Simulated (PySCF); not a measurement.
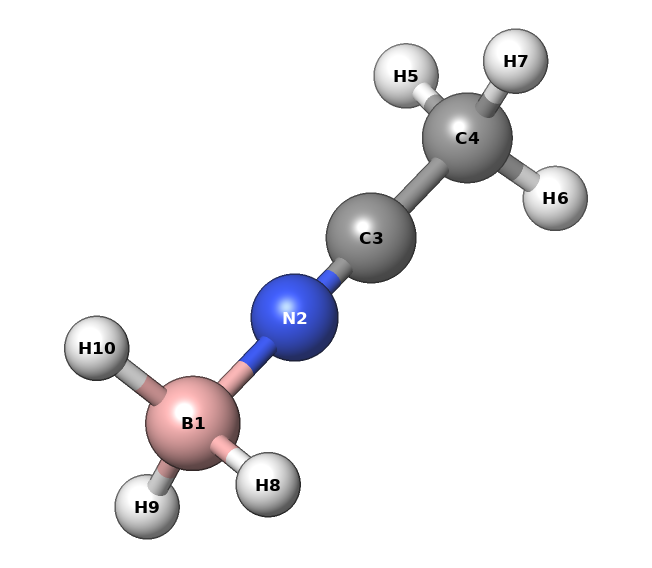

Computed geometry: PBE0-D3(BJ)/def2-SVP optimisation. No frequency run is at hand to confirm it as a minimum. Electric field gradients from the ground-state density, PBE0/pcSseg-1 (PySCF 2.14.0), non-relativistic apart from any core potentials.

Give the largest field-gradient component, the quadrupole coupling constant and the asymmetry for 11B at B1 (Q = 40.59 mb), 14N at N2 (Q = 20.44 mb), 2H at H5 (Q = 2.86 mb), 2H at H8 (Q = 2.86 mb).

```json
{"atom": "B1", "V_zz (a.u.)": "0.252", "e²qQ/h (MHz)": "2.40", "η": "0.00"}
{"atom": "N2", "V_zz (a.u.)": "−0.468", "e²qQ/h (MHz)": "−2.25", "η": "0.00"}
{"atom": "H5", "V_zz (a.u.)": "0.285", "e²qQ/h (MHz)": "0.192", "η": "0.05"}
{"atom": "H8", "V_zz (a.u.)": "0.196", "e²qQ/h (MHz)": "0.132", "η": "0.10"}
```

The PBE0/pcSseg-1 NMR shielding run behind this (10 atoms in its input) took 5.1 s of wall time on one thread (processor not recorded).
